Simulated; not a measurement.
**C3H5ClOSi: geometry optimisation**

Aim: relax C3H5ClOSi at this level.

Method: RKS r2SCAN-D4/def2-SVP; program: unnamed code.

## (1) The starting structure

SMILES `C=C1C[Si]1(O)Cl`, 11 atoms, charge 0, spin multiplicity 1.

Atoms are counted from 1 here; the program's logs count them from 0.

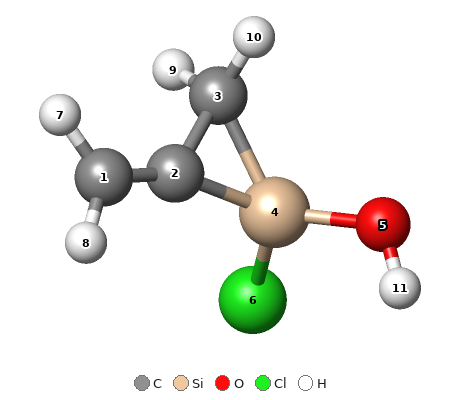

As it starts; carbon grey, silicon light orange, oxygen red, chlorine green, hydrogen white; atoms are numbered from 1 in the order of the file.

Geometry (Å):

```mol
C3H5ClOSi
  3D, bonds by distance, orders not assigned

 11 11  0  0  0  0  0  0  0  0999 V2000
   -0.0730   -1.8152    0.8775 C   0  0
    0.0115   -0.5771    0.3762 C   0  0
    1.1028    0.5313    0.3648 C   0  0
   -0.4782    0.9401   -0.5025 Si  0  0
   -0.4569    1.0963   -2.1629 O   0  0
   -1.8696    2.2223    0.3539 Cl  0  0
    0.7632   -2.2736    1.4382 H   0  0
   -0.9841   -2.4246    0.7540 H   0  0
    1.3449    0.9860    1.3459 H   0  0
    2.0180    0.3110   -0.2216 H   0  0
   -1.3133    0.9464   -2.6031 H   0  0
  1  2  8  0
  1  7  8  0
  1  8  8  0
  2  3  8  0
  2  4  8  0
  3  4  8  0
  3  9  8  0
  3 10  8  0
  4  5  8  0
  4  6  8  0
  5 11  8  0
M  END
```

## (2) Relaxation

input.yaml

```yaml
crystal:
  periodic: [false, false, false]
  atoms:
    - { symbol: C, position_ang: [-0.072993, -1.815232, 0.877535] }
    - { symbol: C, position_ang: [0.01151, -0.577118, 0.376197] }
    - { symbol: C, position_ang: [1.102826, 0.531253, 0.364817] }
    - { symbol: Si, position_ang: [-0.478211, 0.940076, -0.502485] }
    - { symbol: O, position_ang: [-0.456861, 1.096274, -2.162901] }
    - { symbol: Cl, position_ang: [-1.869622, 2.222306, 0.353919] }
    - { symbol: H, position_ang: [0.763194, -2.273559, 1.438153] }
    - { symbol: H, position_ang: [-0.984053, -2.424609, 0.753997] }
    - { symbol: H, position_ang: [1.344901, 0.986001, 1.345926] }
    - { symbol: H, position_ang: [2.017976, 0.310966, -0.221601] }
    - { symbol: H, position_ang: [-1.313269, 0.946442, -2.603055] }
basis:
  gaussian: { orbitals: def2-SVP }
hamiltonian:
  xc: r2scan
  dispersion: d4
output:
  forces: true
relax:
  f_tol: 0.003
  max_steps: 120
```

On the command line:

```sh
$ dft run input.yaml --threads 1 --pin off --max-ram 2560MiB --backend cpu --events-out ev --progress --plain --runs-dir out
```

The program printed:

```text
Warning: RAYON_NUM_THREADS=1 ignored (pool sized by the plan → 1); use --threads N
The last accepted step is kept in <dir> (removed where the run ends without a failure and the disk answers)
Engine: dft, x86_64-unknown-linux-gnu
Functional definition: r2SCAN
  parameter k0 = 0.174
  parameter k1 = 0.065
  parameter a1 = 4.9479
  exchange = r2scan_x(k0 = k0, k1 = k1, a1 = a1)
  correlation = r2scan_c
1298 factors; their error is unknown
mean field evaluation 1: about -25613.6337 eV, gradient 7.1e1 eV
mean field evaluation 2: about -25589.1656 eV, gradient 1.2e2 eV
mean field evaluation 4: about -25625.5024 eV, gradient 7.7e0 eV
mean field evaluation 8: about -25625.6518 eV, gradient 4.6e-2 eV
mean field evaluation 16: about -25625.5731 eV, gradient 2.1e-4 eV
mean field -25625.57309152 eV, -941.7224414760 hartree, gradient 8.9e-6 eV, S^2 0.000000; 0 other end points of the search recorded, 0 dependent functions left out
the calculation of the forces begins
reference -25625.57310140 eV, -941.7224418392 hartree; 31, 31 occupied and 86, 86 virtual orbitals, 1298 factors
relax step   1: F+E_penalty+E_count = -25625.64471187 eV  Δ(F+E_penalty+E_count) = +0.000e0 eV  max|allowed force component| = 4.280e-1 eV/Å  Δτ_max = 0.0000 Å  (31 SCF iters, accepted)
these checks for a lower state are left out or cut short: starts, cluster_reference, orbital_swaps, neighbouring_geometries, increment
1298 factors; their error is unknown
mean field -25625.58564094 eV, -941.7229026586 hartree, gradient 8.0e-6 eV, S^2 0.000000; 0 other end points of the search recorded, 0 dependent functions left out
the calculation of the forces begins
reference -25625.58565078 eV, -941.7229030204 hartree; 31, 31 occupied and 86, 86 virtual orbitals, 1298 factors
relax step   2: F+E_penalty+E_count = -25625.65740567 eV  Δ(F+E_penalty+E_count) = -1.269e-2 eV  max|allowed force component| = 2.489e-1 eV/Å  Δτ_max = 0.0163 Å  (34 SCF iters, accepted)
these checks for a lower state are left out or cut short: starts, cluster_reference, orbital_swaps, neighbouring_geometries, increment
1298 factors; their error is unknown
mean field evaluation 32: about -25625.5873 eV, gradient 7.6e-6 eV
mean field -25625.58731217 eV, -941.7229640752 hartree, gradient 7.9e-6 eV, S^2 0.000000; 0 other end points of the search recorded, 0 dependent functions left out
the calculation of the forces begins
reference -25625.58732200 eV, -941.7229644366 hartree; 31, 31 occupied and 86, 86 virtual orbitals, 1298 factors
relax step   3: F+E_penalty+E_count = -25625.65916267 eV  Δ(F+E_penalty+E_count) = -1.757e-3 eV  max|allowed force component| = 1.488e-1 eV/Å  Δτ_max = 0.0135 Å  (34 SCF iters, accepted)
these checks for a lower state are left out or cut short: starts, cluster_reference, orbital_swaps, neighbouring_geometries, increment
1298 factors; their error is unknown
mean field -25625.58849930 eV, -941.7230077014 hartree, gradient 7.9e-6 eV, S^2 0.000000; 0 other end points of the search recorded, 0 dependent functions left out
the calculation of the forces begins
reference -25625.58850912 eV, -941.7230080626 hartree; 31, 31 occupied and 86, 86 virtual orbitals, 1298 factors
relax step   4: F+E_penalty+E_count = -25625.66038068 eV  Δ(F+E_penalty+E_count) = -1.218e-3 eV  max|allowed force component| = 6.532e-2 eV/Å  Δτ_max = 0.0172 Å  (34 SCF iters, accepted)
these checks for a lower state are left out or cut short: starts, cluster_reference, orbital_swaps, neighbouring_geometries, increment
1298 factors; their error is unknown
mean field -25625.58816889 eV, -941.7229955592 hartree, gradient 8.0e-6 eV, S^2 0.000000; 0 other end points of the search recorded, 0 dependent functions left out
the calculation of the forces begins
reference -25625.58817873 eV, -941.7229959207 hartree; 31, 31 occupied and 86, 86 virtual orbitals, 1298 factors
relax step   5: F+E_penalty+E_count = -25625.66003284 eV  Δ(F+E_penalty+E_count) = +3.478e-4 eV  max|allowed force component| = 1.265e-1 eV/Å  Δτ_max = 0.0211 Å  (33 SCF iters, rejected (line search))
these checks for a lower state are left out or cut short: starts, cluster_reference, orbital_swaps, neighbouring_geometries, increment
1298 factors; their error is unknown
mean field -25625.58938989 eV, -941.7230404301 hartree, gradient 7.9e-6 eV, S^2 0.000000; 0 other end points of the search recorded, 0 dependent functions left out
the calculation of the forces begins
reference -25625.58939973 eV, -941.7230407917 hartree; 31, 31 occupied and 86, 86 virtual orbitals, 1298 factors
relax step   6: F+E_penalty+E_count = -25625.66123966 eV  Δ(F+E_penalty+E_count) = -8.590e-4 eV  max|allowed force component| = 2.414e-2 eV/Å  Δτ_max = 0.0103 Å  (33 SCF iters, accepted)
these checks for a lower state are left out or cut short: starts, cluster_reference, orbital_swaps, neighbouring_geometries, increment
1298 factors; their error is unknown
mean field -25625.58968467 eV, -941.7230512630 hartree, gradient 7.9e-6 eV, S^2 0.000000; 0 other end points of the search recorded, 0 dependent functions left out
the calculation of the forces begins
reference -25625.58969452 eV, -941.7230516249 hartree; 31, 31 occupied and 86, 86 virtual orbitals, 1298 factors
relax step   7: F+E_penalty+E_count = -25625.66152401 eV  Δ(F+E_penalty+E_count) = -2.844e-4 eV  max|allowed force component| = 1.822e-2 eV/Å  Δτ_max = 0.0303 Å  (33 SCF iters, accepted)
these checks for a lower state are left out or cut short: starts, cluster_reference, orbital_swaps, neighbouring_geometries, increment
1298 factors; their error is unknown
mean field evaluation 64: about -25625.5896 eV, gradient 2.6e-1 eV
mean field -25625.58974357 eV, -941.7230534276 hartree, gradient 7.9e-6 eV, S^2 0.000000; 0 other end points of the search recorded, 0 dependent functions left out
the calculation of the forces begins
reference -25625.58975342 eV, -941.7230537896 hartree; 31, 31 occupied and 86, 86 virtual orbitals, 1298 factors
relax step   8: F+E_penalty+E_count = -25625.66157732 eV  Δ(F+E_penalty+E_count) = -5.331e-5 eV  max|allowed force component| = 9.374e-3 eV/Å  Δτ_max = 0.0064 Å  (34 SCF iters, accepted)
these checks for a lower state are left out or cut short: starts, cluster_reference, orbital_swaps, neighbouring_geometries, increment
1298 factors; their error is unknown
mean field -25625.58976119 eV, -941.7230540753 hartree, gradient 1.3e-5 eV, S^2 0.000000; 0 other end points of the search recorded, 0 dependent functions left out
the calculation of the forces begins
reference -25625.58977105 eV, -941.7230544373 hartree; 31, 31 occupied and 86, 86 virtual orbitals, 1298 factors
relax step   9: F+E_penalty+E_count = -25625.66159370 eV  Δ(F+E_penalty+E_count) = -1.638e-5 eV  max|allowed force component| = 7.108e-3 eV/Å  Δτ_max = 0.0031 Å  (24 SCF iters, accepted)
these checks for a lower state are left out or cut short: starts, cluster_reference, orbital_swaps, neighbouring_geometries, increment
1298 factors; their error is unknown
mean field -25625.58977337 eV, -941.7230545229 hartree, gradient 7.9e-6 eV, S^2 0.000000; 0 other end points of the search recorded, 0 dependent functions left out
the calculation of the forces begins
reference -25625.58978322 eV, -941.7230548849 hartree; 31, 31 occupied and 86, 86 virtual orbitals, 1298 factors
relax step  10: F+E_penalty+E_count = -25625.66160545 eV  Δ(F+E_penalty+E_count) = -1.175e-5 eV  max|allowed force component| = 4.651e-3 eV/Å  Δτ_max = 0.0049 Å  (35 SCF iters, accepted)
these checks for a lower state are left out or cut short: starts, cluster_reference, orbital_swaps, neighbouring_geometries, increment
1298 factors; their error is unknown
mean field -25625.58976436 eV, -941.7230541916 hartree, gradient 1.5e-5 eV, S^2 0.000000; 0 other end points of the search recorded, 0 dependent functions left out
the calculation of the forces begins
reference -25625.58977421 eV, -941.7230545536 hartree; 31, 31 occupied and 86, 86 virtual orbitals, 1298 factors
relax step  11: F+E_penalty+E_count = -25625.66159384 eV  Δ(F+E_penalty+E_count) = +1.161e-5 eV  max|allowed force component| = 1.067e-2 eV/Å  Δτ_max = 0.0022 Å  (25 SCF iters, rejected (line search))
these checks for a lower state are left out or cut short: starts, cluster_reference, orbital_swaps, neighbouring_geometries, increment
1298 factors; their error is unknown
mean field -25625.58977685 eV, -941.7230546508 hartree, gradient 1.4e-5 eV, S^2 0.000000; 0 other end points of the search recorded, 0 dependent functions left out
the calculation of the forces begins
reference -25625.58978670 eV, -941.7230550128 hartree; 31, 31 occupied and 86, 86 virtual orbitals, 1298 factors
relax step  12: F+E_penalty+E_count = -25625.66160770 eV  Δ(F+E_penalty+E_count) = -2.248e-6 eV  max|allowed force component| = 1.908e-3 eV/Å  Δτ_max = 0.0011 Å  (22 SCF iters, accepted)
1298 factors; their error is unknown
mean field evaluation 96: about -25613.5776 eV, gradient 7.2e1 eV
mean field -25625.58977685 eV, -941.7230546508 hartree, gradient 1.4e-5 eV, S^2 0.000000; 1 other end points of the search recorded, 0 dependent functions left out
the calculation of the forces begins
reference -25625.58978670 eV, -941.7230550128 hartree; 31, 31 occupied and 86, 86 virtual orbitals, 1298 factors
Total energy: -25625.66161755 eV, -941.7256947476 hartree
Atom 0 at    -0.067694    -1.809381     0.885334 Å, force     0.000788    -0.000440    -0.001908 eV/Å
Atom 1 at     0.002451    -0.581987     0.371633 Å, force     0.000537    -0.000194     0.001121 eV/Å
Atom 2 at     1.094203     0.527706     0.359177 Å, force    -0.000085     0.000091     0.000246 eV/Å
Atom 3 at    -0.472871     0.923549    -0.507613 Å, force    -0.000376     0.000094    -0.000056 eV/Å
Atom 4 at    -0.461584     1.077583    -2.151071 Å, force    -0.000059    -0.000565    -0.000111 eV/Å
Atom 5 at    -1.860230     2.200753     0.337283 Å, force    -0.000058     0.000309    -0.000181 eV/Å
Atom 6 at     0.768102    -2.249017     1.447293 Å, force    -0.000187     0.000067     0.000450 eV/Å
Atom 7 at    -0.964973    -2.427493     0.766488 Å, force    -0.000274     0.000354     0.000633 eV/Å
Atom 8 at     1.335128     0.973637     1.336788 Å, force    -0.000332    -0.000266    -0.000526 eV/Å
Atom 9 at     2.003341     0.296376    -0.218876 Å, force     0.000009     0.000023     0.000220 eV/Å
Atom 10 at    -1.310475     1.011074    -2.605934 Å, force     0.000037     0.000528     0.000112 eV/Å
Dipole moment:    -0.072887    -0.190497    -0.139424 e Å
```

Wall time 4.7 min (1 thread of Intel Xeon at 2.50GHz (Skylake/Cascade Lake), shared host); peak memory 0.19 GiB.

Step by step:

| step | energy from step 1 (eV) | largest force component (eV/Å) |
| --- | --- | --- |
| 1 | 0.0000 | 0.4280 |
| 2 | -0.0127 | 0.2489 |
| 3 | -0.0145 | 0.1488 |
| 4 | -0.0157 | 0.0653 |
| 5 | -0.0153 | 0.1265 |
| 6 | -0.0165 | 0.0241 |
| 7 | -0.0168 | 0.0182 |
| 8 | -0.0169 | 0.0094 |
| 9 | -0.0169 | 0.0071 |
| 10 | -0.0169 | 0.0047 |
| 11 | -0.0169 | 0.0107 |
| 12 | -0.0169 | 0.0019 |

Bond lengths before and after, largest changes first:

| bond | before (Å) | after (Å) | change (Å) |
| --- | --- | --- | --- |
| Si4–O5 | 1.668 | 1.651 | -0.017 |
| C3–Si4 | 1.849 | 1.834 | -0.015 |
| C2–Si4 | 1.820 | 1.807 | -0.013 |
| Si4–Cl6 | 2.077 | 2.066 | -0.011 |
| O5–H11 | 0.974 | 0.965 | -0.009 |
| C1–H7 | 1.106 | 1.099 | -0.007 |
| C3–H10 | 1.109 | 1.102 | -0.007 |
| C1–H8 | 1.103 | 1.096 | -0.007 |

## (3) Outcome

| quantity | value |
| --- | --- |
| energy gained | 0.0169 eV |
| root mean square move | 0.027 Å |
| dipole moment | 1.19 D |

**Reading.** Bond lengths: C1–C2 1.332 Å, C1–H7 1.099 Å, C1–H8 1.096 Å, C2–C3 1.557 Å, C2–Si4 1.807 Å, C3–Si4 1.834 Å, C3–H9 1.101 Å, C3–H10 1.102 Å, Si4–O5 1.651 Å, Si4–Cl6 2.066 Å, O5–H11 0.965 Å. Angles: C2–C1–H7 121.7°, C2–C1–H8 121.4°, H7–C1–H8 116.9°, C1–C2–C3 134.2°, C1–C2–Si4 160.3°, C3–C2–Si4 65.6°, C2–C3–Si4 63.8°, C2–C3–H9 115.8°, C2–C3–H10 115.7°, Si4–C3–H9 121.3°, Si4–C3–H10 120.2°, H9–C3–H10 111.7°, C2–Si4–C3 50.6°, C2–Si4–O5 124.1°, C2–Si4–Cl6 119.5°, C3–Si4–O5 119.0°, C3–Si4–Cl6 120.9°, O5–Si4–Cl6 110.7° and more. No frequencies were computed here.
